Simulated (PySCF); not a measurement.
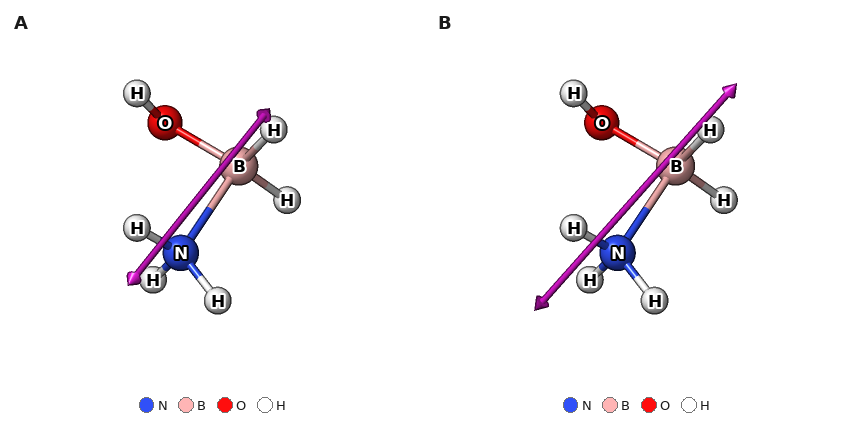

The double arrows show the directions of two transition dipoles from the ground state (lengths mean nothing). Geometry: a frame of a GFN2-xTB molecular-dynamics simulation, not a minimum. Properties computed with TDDFT PBE0/def2-SVPD, vertical, gas phase, core orbitals frozen in the response (PySCF 2.14.0).

**One belongs to singlet state 1 and one to singlet state 4. Which is which?**

A: state 1, 6.07 eV (204 nm), oscillator strength 0.029, mainly HOMO → LUMO (weight 0.98).
B: state 4, 7.86 eV (158 nm), oscillator strength 0.017, mainly HOMO → LUMO+2 (weight 0.98).

Timing: the TDDFT PBE0/def2-SVPD run behind this (9 atoms in its input) took 4.6 s on one thread of Arm Neoverse V1, with a peak memory of 0.48 GiB. The host was shared with other jobs.
